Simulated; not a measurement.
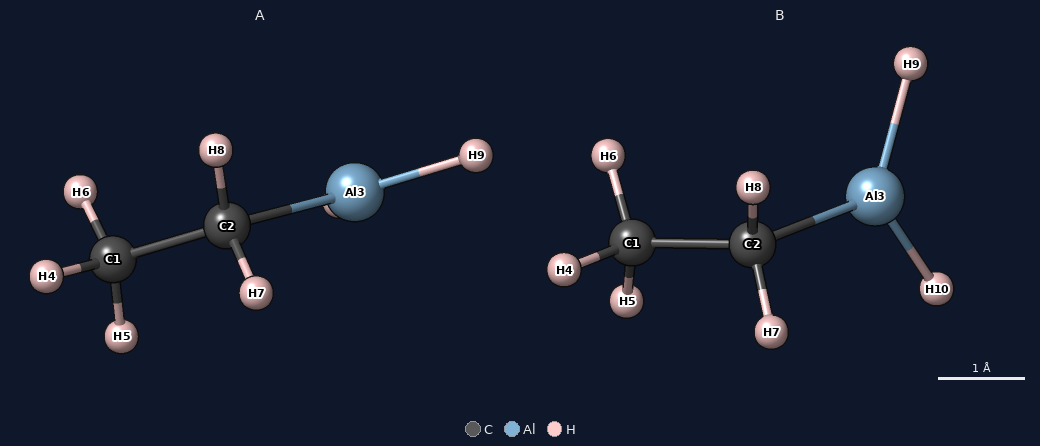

Two geometries of C$_{2}$H$_{7}$Al, drawn at one scale. One is the start of a relaxation, the other its converged end. A ball-and-stick model, seen at a tilt.

Level of theory: RKS PBE0-D4/def2-TZVP. Settings: force threshold 0.005 eV/Å; at most 150 steps.

Q: Which geometry has the lower energy?

A: Structure A is the relaxed one. The start comes from PBE-D4/def2-SVP. After 30 accepted moves (32 points after the start) the energy has fallen by 6.03 kJ/mol. The largest force component goes from 0.41 to 0.0037 eV/Å. The line search rejected the trial steps at points 6, 9 of the run, counted from 0. The forces were under the threshold at step 4 (counted from 0), but the run went on from there. The atom that moves furthest after the best rigid fit is H9 (1.63 Å). By element the largest moves are H 1.63 Å, C 0.23 Å, Al 0.05 Å. Near-neighbour distances that change, for instance: C2–Al3 1.979 → 1.958 Å, C1–C2 1.545 → 1.528 Å, C1–H4 1.111 → 1.094 Å, Al3–H10 1.607 → 1.592 Å. Among the angles between lasting bonds that change: C1–C2–Al3 112.6° → 116.9°, Al3–C2–H7 109.5° → 107.2°, Al3–C2–H8 109.5° → 107.3°. Among other motions, groups turn about C2–Al3 by about 90°.

Run time: a run of the PBE0-D4/def2-TZVP relaxation behind this (10 atoms in its input) took 44 s on 2 threads (processor not recorded). The program was a development build.
